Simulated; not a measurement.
# Into the barrier: Rh/LiH/Pt

The density of states of Rh/LiH/Pt, layer by layer along the current (PBE). Dotted lines bound the barrier, the dashed one is the Fermi level; the scale's end colour stands for higher values too. The parts are Rh fcc (111), LiH rock salt (111) and Pt fcc (111). To fit on one net, parts of the stack are strained in the plane by up to 4.5 %. Spin–orbit coupling is left out. The barrier's end planes leave it with Li₃H₂ in the cell rather than whole units of LiH. The stack stands between vacuum, so its outermost layers are free surfaces.

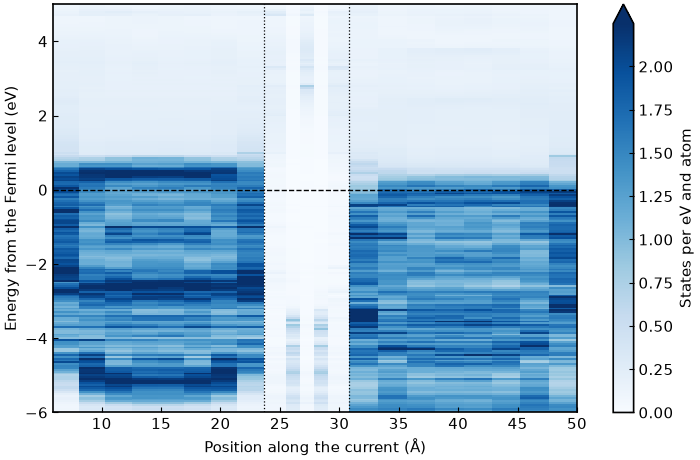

Within 0.15 eV of the Fermi level the layers inside the left electrode have about 1.4 states per eV and atom and those inside the right one about 1.7; the barrier's first layer has 0.059 (Li), its last one 0.047 (Li), and those between them about 0.0059 (H) and about 0.0093 (Li). States of a metal reach a little way into an insulator beside it; here few of them are left in the middle.

Unless a measurement is named, the values are calculated.

Measured cost: 96 s on 4 threads of Arm Neoverse V2, shared host (SCF, transmission and DOS, PBE, Li3H2Pt8Rh8, 21 atoms, k-mesh 12×12×1, cutoff 420 eV).
